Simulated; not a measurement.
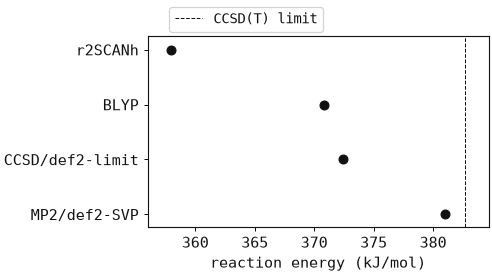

Electronic reaction energy of CH₈OSi₂ (CO[SiH2][SiH3]) → CH₂ ([CH2]) [triplet] + Si₂H₆O (O[SiH2][SiH3]) (SMILES in brackets) at several levels (functionals in def2-TZVPP unless a basis is named), isolated molecules at PBE0-D4 triple-zeta geometries, minima by their frequencies, no zero-point or thermal terms. The line is frozen-core CCSD(T) at the basis limit (MP2 extrapolated from triple and quadruple zeta, plus CCSD(T) less MP2 in a smaller set). The distance of MP2/def2-SVP to the limit includes basis error. The limit lies 8.8 kJ/mol from CCSD(T)/def2-TZVPP, so the line itself is uncertain by a part of that.

What do zero-point energy and temperature add?

Answer. Zero-point change −29.3 kJ/mol; at 298.15 K and 1 bar the CCSD(T) limit plus thermal terms gives an enthalpy of reaction of 359.3 and a free energy of 313.1 kJ/mol (harmonic PBE0-D4 modes, ideal gas).

What range do the values span, the line included?

Answer. From 358.0 kJ/mol (r2SCANh) to 382.7 kJ/mol (CCSD(T) limit).

Caveats: one conformer of each flexible molecule; other spin states of the triplet species weren't compared here.
